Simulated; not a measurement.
**Honeycomb GaP monolayer in a perpendicular field**

What dipole does a perpendicular field induce in the honeycomb GaP monolayer, and does the gap follow? A positive field points along +c.

Program: an electronic-structure code. Level of theory: plane-wave DFT, PBE-D3(BJ), built-in PAW. Results are calculated unless marked as measured.

## 1. The structure

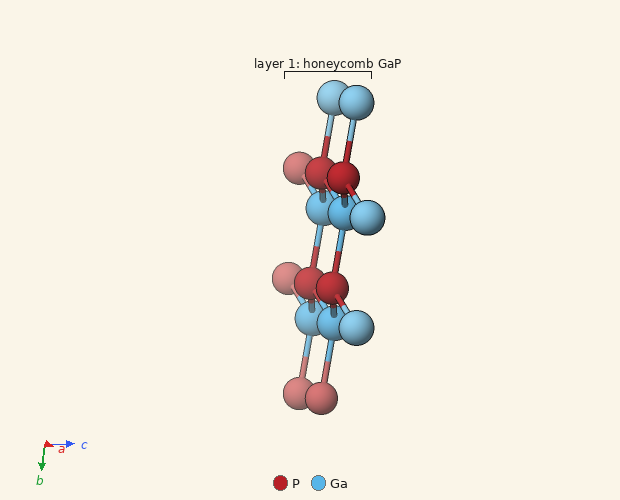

The starting structure, seen from the side, with the c axis across the page (phosphorus red, gallium blue). 2×2×1 cells are drawn. Some periodic images of atoms are drawn too.

The cell holds 2 atoms: 1 P and 1 Ga. Cell: a = 3.900 Å, b = 3.900 Å, c = 31.800 Å, α = 90.0°, β = 90.0°, γ = 120.0°. Vacuum lies along c.

## 2. Relaxing the slab

The starting cell is a guess, so the in-plane lattice and the atoms are relaxed first, with the slab cut off from its images along the normal.

The input, input.yaml:

```yaml
crystal:
  lattice:
    - [3.9, 0.0, 0.0]
    - [-1.95, 3.3774990748, 0.0]
    - [0.0, 0.0, 31.7999999994]
  atoms:
    - { symbol: P, position: [0.6666666667, 0.3333333333, 0.4937106918] }
    - { symbol: Ga, position: [0.3333333333, 0.6666666667, 0.5062893082] }
  periodic: [true, true, false]
kpoints:
  mp_grid: { grid: [12, 12, 1] }
hamiltonian:
  xc: pbe
  dispersion: d3bj
scf:
  occupations: { method: fermi_dirac, width: 0.05 }
  convergence: { dr2_threshold: 1.0e-09 }
relax:
  f_tol: 0.004
  max_steps: 90
  cell: {}
output:
  write_potential: true
  write_density: true
  volumetric_format: npy
```

Command:

```console
$ dft run input.yaml --threads 2 --pin off --max-ram 3072MiB --backend cpu --events-out ev --progress --plain --runs-dir out
```

Numbers of over 12 decimals in the logs are rounded to 6 here.

The program printed:

```text
Warning: relax.cell: scf.convergence.dr2_threshold = 1e-9 eV is looser than the 1.8491124255e-10 eV advised for a relaxation that steers and ends on the stress (1e-10 eV for each atom of the cell: 2, times the square of relax.cell.stress_2d_tol = 0.05 N/m over 10.4 Å (the atoms' height at the walk's start and 5 Å past either face), 4.808e-2 GPa, over a crystal's default 0.05). What an SCF threshold leaves in a stress goes as its square root, and in the free energy as the threshold itself, and one threshold admits the most on a small cell: [figures from the program's tests cut] Set scf.convergence.dr2_threshold to 1.8491124255e-10 eV or tighter. [rest of the remark cut]
Engine: dft, aarch64-unknown-linux-gnu
Pseudopotentials: kind: paw
Pseudopotential: P, paw, valence charge 5, recommended cutoff 420 eV (normal), P.paw
Pseudopotential: Ga, paw, valence charge 13, recommended cutoff 420 eV (normal), Ga.paw
Functional definition: PBE
  parameter kappa = 0.804
  parameter beta = 0.066725
  exchange = pbe_x(kappa = kappa, mu = beta*pi^2/3)
  correlation = pbe_c(beta = beta)
Crystal: 2 atoms, lattice volume = 418.877 Å³
Basis set: ecut = 420 eV, 8267 PW (Γ), exchange–correlation on 54×54×432 points (8 copies of the dense FFT grid, shifted against one another)
Bands: 13, of which v1, the nominal top of the filled ones, is band 9 counted from 1 (8 counted from 0)
Symmetry: 6 space group operations
Space group: P3m1 (ITA 156), of the structure as read, at distance tolerance 7.5e-5 Å
k-points: 19 of 144 (time reversal used)
Non-local potential: P, projectors of the file, l = 0: 2, l = 1: 2, l = 2: 2
Non-local potential: Ga, projectors of the file, l = 0: 2, l = 1: 2, l = 2: 3, l = 3: 1
PAW form: soft (Blöchl's): semilocal exchange-correlation on the pseudo side does not see the compensation charge
PAW one-centre angular grid: P, 110 points (default); XC on 64 Gauss nodes
PAW one-centre angular grid: Ga, 590 points (default); XC on 64 Gauss nodes
Initial density: superposition of atomic densities (neutral atoms: chi_scale 0, normalization atom), corrected by the library's trained network
Initial wavefunctions: pseudopotential atomic-orbital guess
Functional: x = pbe(κ = 0.804, μ = 0.219515), c = pbe(β = 0.066725)
SCF iter   1: F=—  HF=-4538.945216 eV  |F-HF|=—  |Δ(HF+E_count)|=         —  Δρ=1.20e-3  dr2=9.61e-3  ethr=1.77e-3  ⟨swp⟩=10.8  Hψ=2237  notcnv=0
preconditioner: auto → none  [insulator: Δε(μ)=1.603 eV  Ē_g=14.627 eV  σ=0.050 eV  W_gap=1.00  n_scr=16 (ndim 8)  ℏωp=7.7 eV  f_vac=0.839  D(μ)=0.00/eV (n_scr^D=0)  ε∞_Penn≈1.3]
SCF iter   2: F=—  HF=-4538.945193 eV  |F-HF|=—  |Δ(HF+E_count)|=   2.25e-5  Δρ=5.46e-4  dr2=3.69e-3  ethr=5.34e-5  ⟨swp⟩=3.7  Hψ=739  notcnv=0
SCF iter   3: F=—  HF=-4538.945373 eV  |F-HF|=—  |Δ(HF+E_count)|=   1.80e-4  Δρ=3.27e-4  dr2=2.28e-3  ethr=2.05e-5  ⟨swp⟩=3.8  Hψ=567  notcnv=0
SCF iter   4: F=—  HF=-4538.945229 eV  |F-HF|=—  |Δ(HF+E_count)|=   1.44e-4  Δρ=1.20e-4  dr2=9.09e-5  ethr=1.27e-5  ⟨swp⟩=2.4  Hψ=383  notcnv=0
SCF iter   5: F=—  HF=-4538.945316 eV  |F-HF|=—  |Δ(HF+E_count)|=   8.74e-5  Δρ=5.08e-5  dr2=1.01e-5  ethr=5.05e-7  ⟨swp⟩=3.4  Hψ=605  notcnv=0
SCF iter   6: F=—  HF=-4538.945339 eV  |F-HF|=—  |Δ(HF+E_count)|=   2.23e-5  Δρ=1.13e-5  dr2=3.50e-7  ethr=5.61e-8  ⟨swp⟩=3.3  Hψ=501  notcnv=0
SCF iter   7: F=—  HF=-4538.945359 eV  |F-HF|=—  |Δ(HF+E_count)|=   2.06e-5  Δρ=2.96e-6  dr2=2.32e-8  ethr=1.94e-9  ⟨swp⟩=2.9  Hψ=539  notcnv=0
SCF iter   8: F=—  HF=-4538.945359 eV  |F-HF|=—  |Δ(HF+E_count)|=   1.10e-7  Δρ=9.80e-7  dr2=3.47e-9  ethr=1.29e-10  ⟨swp⟩=2.8  Hψ=519  notcnv=0
SCF iter   9: F=-4538.945359 eV  HF=-4538.945359 eV  |F-HF|=9.68e-10  |Δ(HF+E_count)|=   5.77e-9  Δρ=1.72e-7  dr2=1.19e-10  ethr=5.56e-12  ⟨swp⟩=11.1  Hψ=1708  notcnv=0
SCF 1 converged in 9 iterations: F = -4538.945359 eV  dr2 = 1.19e-10
  greatest PAW one-centre occupation: 0.995 electrons in one spin orbital (limit 2), on the Ga atom at site 1 (counted from 0), in its partial waves of l = 2
relax step   1: F+E_penalty+E_count = -4538.94535932 eV  Δ(F+E_penalty+E_count) = +0.000e0 eV  max|allowed force component| = 3.139e-2 eV/Å  Δτ_max = 0.0000 Å  P = -0.473 N/m  Ω = 418.877 Å³  fix = [c, alpha, beta]  reactions: c +0.000 N/m  (9 SCF iters, accepted)
Crystal: 2 atoms, lattice volume = 416.777 Å³
Basis set: ecut = 420 eV, 8207 PW (Γ), exchange–correlation on 54×54×432 points (8 copies of the dense FFT grid, shifted against one another)
Initial density: handed on by an earlier stage of this run
Initial wavefunctions: those handed on with the density
iter 1 solved again at ethr=7.01e-7 eV; its pass at ethr=3.10e-3 eV (dr2=1.26e-4 eV) is discarded
SCF iter   1: F=—  HF=-4538.946882 eV  |F-HF|=—  |Δ(HF+E_count)|=         —  Δρ=1.37e-4  dr2=1.52e-4  ethr=7.01e-7  ⟨swp⟩=3.5  Hψ=1937  notcnv=0
preconditioner: auto → none  [insulator: Δε(μ)=1.706 eV  Ē_g=14.651 eV  σ=0.050 eV  W_gap=1.00  n_scr=16 (ndim 8)  ℏωp=7.7 eV  f_vac=0.837  D(μ)=0.00/eV (n_scr^D=0)  ε∞_Penn≈1.3]
SCF iter   2: F=—  HF=-4538.946838 eV  |F-HF|=—  |Δ(HF+E_count)|=   4.40e-5  Δρ=6.17e-5  dr2=4.38e-5  ethr=7.01e-7  ⟨swp⟩=3.1  Hψ=446  notcnv=0
SCF iter   3: F=—  HF=-4538.946841 eV  |F-HF|=—  |Δ(HF+E_count)|=   3.16e-6  Δρ=3.40e-5  dr2=2.63e-5  ethr=2.43e-7  ⟨swp⟩=2.8  Hψ=373  notcnv=0
SCF iter   4: F=—  HF=-4538.946836 eV  |F-HF|=—  |Δ(HF+E_count)|=   4.62e-6  Δρ=1.36e-5  dr2=7.10e-7  ethr=1.46e-7  ⟨swp⟩=2.0  Hψ=303  notcnv=0
SCF iter   5: F=—  HF=-4538.946854 eV  |F-HF|=—  |Δ(HF+E_count)|=   1.74e-5  Δρ=3.69e-6  dr2=4.87e-8  ethr=3.95e-9  ⟨swp⟩=3.1  Hψ=506  notcnv=0
SCF iter   6: F=—  HF=-4538.946854 eV  |F-HF|=—  |Δ(HF+E_count)|=   1.55e-8  Δρ=1.13e-6  dr2=4.35e-9  ethr=2.71e-10  ⟨swp⟩=2.6  Hψ=457  notcnv=0
SCF iter   7: F=-4538.946854 eV  HF=-4538.946854 eV  |F-HF|=2.38e-10  |Δ(HF+E_count)|=   3.91e-9  Δρ=2.22e-7  dr2=1.87e-10  ethr=5.56e-12  ⟨swp⟩=11.2  Hψ=1776  notcnv=0
SCF 2 converged in 7 iterations: F = -4538.946854 eV  dr2 = 1.87e-10
relax step   2: F+E_penalty+E_count = -4538.94685377 eV  Δ(F+E_penalty+E_count) = -1.494e-3 eV  max|allowed force component| = 2.073e-2 eV/Å  Δτ_max = 0.0006 Å  P = -0.242 N/m  Ω = 416.777 Å³  energy of the carried Pulay correction = +4.905e-5 eV  fix = [c, alpha, beta]  reactions: c -0.000 N/m  (7 SCF iters, accepted)
Crystal: 2 atoms, lattice volume = 414.686 Å³
Basis set: ecut = 420 eV, 8159 PW (Γ), exchange–correlation on 54×54×432 points (8 copies of the dense FFT grid, shifted against one another)
iter 1 solved again at ethr=7.01e-7 eV; its pass at ethr=3.10e-3 eV (dr2=1.26e-4 eV) is discarded
SCF iter   1: F=—  HF=-4538.947442 eV  |F-HF|=—  |Δ(HF+E_count)|=         —  Δρ=1.42e-4  dr2=1.52e-4  ethr=7.01e-7  ⟨swp⟩=3.7  Hψ=1978  notcnv=0
preconditioner: auto → none  [insulator: Δε(μ)=1.765 eV  Ē_g=14.669 eV  σ=0.050 eV  W_gap=1.00  n_scr=16 (ndim 8)  ℏωp=7.7 eV  f_vac=0.838  D(μ)=0.00/eV (n_scr^D=0)  ε∞_Penn≈1.3]
SCF iter   2: F=—  HF=-4538.947395 eV  |F-HF|=—  |Δ(HF+E_count)|=   4.67e-5  Δρ=5.77e-5  dr2=3.03e-5  ethr=7.01e-7  ⟨swp⟩=2.9  Hψ=433  notcnv=0
SCF iter   3: F=—  HF=-4538.947399 eV  |F-HF|=—  |Δ(HF+E_count)|=   4.07e-6  Δρ=3.19e-5  dr2=2.18e-5  ethr=1.68e-7  ⟨swp⟩=2.7  Hψ=377  notcnv=0
SCF iter   4: F=—  HF=-4538.947394 eV  |F-HF|=—  |Δ(HF+E_count)|=   4.47e-6  Δρ=1.43e-5  dr2=9.03e-7  ethr=1.21e-7  ⟨swp⟩=2.1  Hψ=302  notcnv=0
SCF iter   5: F=—  HF=-4538.947414 eV  |F-HF|=—  |Δ(HF+E_count)|=   1.94e-5  Δρ=3.84e-6  dr2=4.49e-8  ethr=5.02e-9  ⟨swp⟩=2.8  Hψ=467  notcnv=0
SCF iter   6: F=—  HF=-4538.947414 eV  |F-HF|=—  |Δ(HF+E_count)|=   2.35e-8  Δρ=1.01e-6  dr2=3.39e-9  ethr=2.50e-10  ⟨swp⟩=2.6  Hψ=458  notcnv=0
SCF iter   7: F=-4538.947414 eV  HF=-4538.947414 eV  |F-HF|=2.69e-10  |Δ(HF+E_count)|=   3.26e-9  Δρ=2.56e-7  dr2=2.21e-10  ethr=5.56e-12  ⟨swp⟩=11.1  Hψ=1736  notcnv=0
SCF 3 converged in 7 iterations: F = -4538.947414 eV  dr2 = 2.21e-10
relax step   3: F+E_penalty+E_count = -4538.94741396 eV  Δ(F+E_penalty+E_count) = -5.602e-4 eV  max|allowed force component| = 5.323e-3 eV/Å  Δτ_max = 0.0009 Å  P = +0.005 N/m  Ω = 414.686 Å³  energy of the carried Pulay correction = +9.814e-5 eV  fix = [c, alpha, beta]  reactions: c +0.000 N/m  (7 SCF iters, accepted)
[...]
relax step   4: F+E_penalty+E_count = -4538.94741995 eV  Δ(F+E_penalty+E_count) = -5.989e-6 eV  max|allowed force component| = 3.450e-3 eV/Å  Δτ_max = 0.0008 Å  P = +0.001 N/m  Ω = 414.762 Å³  energy of the carried Pulay correction = +9.635e-5 eV  fix = [c, alpha, beta]  reactions: c +0.000 N/m  (6 SCF iters, accepted)
Initial wavefunctions: pseudopotential atomic-orbital guess (no wavefunctions were taken with the density)
iter 1 solved again at ethr=7.58e-7 eV; its pass at ethr=3.10e-3 eV (dr2=1.36e-4 eV) is discarded
SCF iter   1: F=—  HF=-4538.947299 eV  |F-HF|=—  |Δ(HF+E_count)|=         —  Δρ=4.02e-6  dr2=1.88e-8  ethr=7.58e-7  ⟨swp⟩=4.1  Hψ=3135  notcnv=0
eigensolver tolerance schedule: the retry pair's looser diagonalisation over-reported the residual by 7247.24 of it (diagonalisation noise at an unbounded share of the residual, at the tolerance the schedule requests for it); recorded, not acted on — ethr = c·dr2/N_el stays at c = 1.0e-1
preconditioner: auto → none  [insulator: Δε(μ)=1.763 eV  Ē_g=14.667 eV  σ=0.050 eV  W_gap=1.00  n_scr=16 (ndim 8)  ℏωp=7.7 eV  f_vac=0.838  D(μ)=0.00/eV (n_scr^D=0)  ε∞_Penn≈1.3]
SCF iter   2: F=—  HF=-4538.947325 eV  |F-HF|=—  |Δ(HF+E_count)|=   2.60e-5  Δρ=2.58e-6  dr2=1.00e-8  ethr=1.05e-10  ⟨swp⟩=4.9  Hψ=783  notcnv=0
SCF iter   3: F=—  HF=-4538.947325 eV  |F-HF|=—  |Δ(HF+E_count)|=   9.83e-9  Δρ=7.18e-7  dr2=1.06e-8  ethr=5.58e-11  ⟨swp⟩=3.1  Hψ=457  notcnv=0
SCF iter   4: F=—  HF=-4538.947325 eV  |F-HF|=—  |Δ(HF+E_count)|=   1.24e-9  Δρ=4.19e-7  dr2=3.64e-9  ethr=5.58e-11  ⟨swp⟩=3.2  Hψ=448  notcnv=0
SCF iter   5: F=-4538.947325 eV  HF=-4538.947325 eV  |F-HF|=1.61e-10  |Δ(HF+E_count)|=  5.57e-10  Δρ=1.46e-7  dr2=1.80e-10  ethr=5.56e-12  ⟨swp⟩=13.9  Hψ=2469  notcnv=0
SCF 5 converged in 5 iterations: F = -4538.947325 eV  dr2 = 1.80e-10
relax step   5: F+E_penalty+E_count = -4538.94732519 eV  Δ(F+E_penalty+E_count) = +9.476e-5 eV  max|allowed force component| = 3.438e-3 eV/Å  Δτ_max = 0.0000 Å  P = +0.001 N/m  Ω = 414.762 Å³  fix = [c, alpha, beta]  reactions: c +0.000 N/m  stress off target by 9.79e-4 N/m on what of the cell is left free  SCF on the basis re-selected at this cell (its energy is not comparable with the rows above)  (5 SCF iters)
basis re-selected at this cell: Δ(F+E_penalty+E_count) = +9.476e-5 eV, ΔP = -0.000 N/m vs the last step (what re-selecting the basis moved, of the pressure what is left beyond the Pulay correction that the steps carried, after the strain that the cell walked since its last selection, with what the two solves' SCF thresholds leave and, on support functions, any second-order correction that the steps lacked; it is no m [...]
SCF converged after 5 iterations
Free energy (F): -4538.947325 eV
Harris-Foulkes:  -4538.947325 eV  (|F-HF|=1.61e-10)
Internal energy: -4538.947325 eV  (E = F + TS)
E sigma→0 (E₀):  -4538.947325 eV
Fermi energy:    -4.429666 eV
--- Per-component energies (eV) ---
  E_band       = -275.011080
  E_kinetic    = 184.167664
  E_local      = -18638.487027  (includes V_loc(G=0)·N_el)
  E_nonlocal   = 457.978303
  E_hartree    = 9127.733055
  E_xc         = -129.553475
  E_vxc        = -117.194538  (∫ρ·V_xc dr)
  E_paw        = -2557.159207  (= ΣΔE_a)
  E_vpaw       = -416.941793  (= ΣTr[D̂ρ^β])
  E_aug_tail   = -0.000112  (compensation charges beyond the density's cutoff)
  E_ewald      = 7016.631812
  E_disp       = -0.258339  (pairwise vdW)
  E_smearing   = -0.000000  (= −TS)
  E_closure    = -0.000000  (closes the sum)
  Σ components = -4538.947325   (vs F -4538.947325, Δ=0.00e0)
--- Forces (eV/Å), atoms counted from 1 ---
  atom   1  P     -0.00000000     0.00000000     0.00343522
  atom   2  Ga     0.00000000    -0.00000000    -0.00344031
  max |Σ_I F_I| component: 5.09e-6 eV/Å
--- 2D stress c σ (N/m, compression-positive) ---
        0.000979      -0.000000      -0.000000
       -0.000000       0.000979      -0.000000
       -0.000000      -0.000000       0.000000
  P = ½ c Tr σ = 0.0010 N/m
--- Band table (eV; the first three rows and the last of 19) ---
  k-point 0: bands = [... 5 lower, -16.3621, -7.6381, -5.7666, -5.7666, -3.5748, -1.5607, -0.4575, -0.4575]
  k-point 1: bands = [... 5 lower, -16.2904, -7.6054, -6.4449, -5.9068, -3.0030, -1.4729, -0.5171, -0.1945]
  k-point 2: bands = [... 5 lower, -16.0781, -7.9881, -7.1006, -6.2417, -2.4543, -1.3699, -0.1900, 0.0930]
  k-point 18: bands = [... 5 lower, -14.2926, -11.5221, -8.9340, -5.3375, -3.1534, 0.4045, 0.9199, 2.3651]
  the weakly bound empty levels are not read free of the cell's end (no_gap_told)
--- Relaxed structure (4 steps of the walk, 4 accepted, 1 SCFs on fresh bases) ---
  F+E_penalty+E_count = -4538.94732519 eV   max|allowed force component| = 3.438e-3 eV/Å   (the final SCF, on the basis selected at the relaxed cell)
  cell:  # Å, volume = 414.7620 Å³
    - [3.880794, 0, 0]
    - [-1.940397, 3.360866, 0]
    - [0, 0, 31.7999999994]
  atoms:
    - { symbol: P, position: [0.666667, 0.333333, 0.493746] }
    - { symbol: Ga, position: [0.333333, 0.666667, 0.506254] }
```

It took 23 s on 2 threads of Arm Neoverse V2, shared host; peak memory 0.57 GiB.

Relaxation path:

```tsv
step	energy less that of the first step (eV)	largest force component (eV/Å)	volume (Å³)
1	0.0000	0.0314	418.88
2	-0.0015	0.0207	416.78
3	-0.0021	0.0053	414.69
4	-0.0021	0.0034	414.76
5*	-0.0020	0.0034	414.76
```

Relaxation steps marked * repeat the geometry before them on a plane-wave basis chosen anew for their cell, so energy and pressure can jump there.

The run keeps the 6 symmetry operations that it works with, so distortions that break them were not tested.

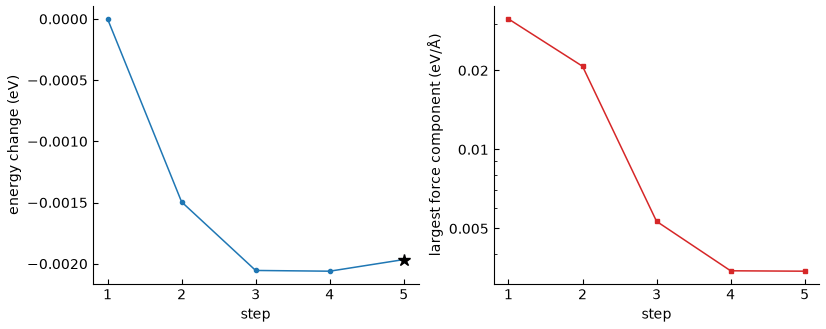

Energy and largest force along the relaxation. Stars mark steps on a basis chosen anew.

```tsv
cell as run	before	after	change
a (Å)	3.900	3.881	-0.5 %
b (Å)	3.900	3.881	-0.5 %
```

The relaxed structure:

```xyz
2
Lattice="3.8808 0.0000 0.0000 -1.9404 3.3609 0.0000 0.0000 0.0000 31.8000" Properties=species:S:1:pos:R:3
P     1.9404    1.1203   15.7011
Ga    0.0000    2.2406   16.0989
```

The lattice constant a goes from 3.900 to 3.881 Å.

[end of part 1 of 2]

[Logs are printed without paths, hosts, clocks, repeated set-up lines and the standing remarks that a program may print on its own settings, such as how far it seeks lower states.]

[Hosts, paths, dates, database ids (printed as entryN), source tags and the programs' standing remarks are cut or masked in the printed files.]

[Maps of the electrostatic potential energy from the program leave out the sawtooth potential of an applied field or a dipole correction, so their vacuum need not be flat; planar profiles and work functions include it.]
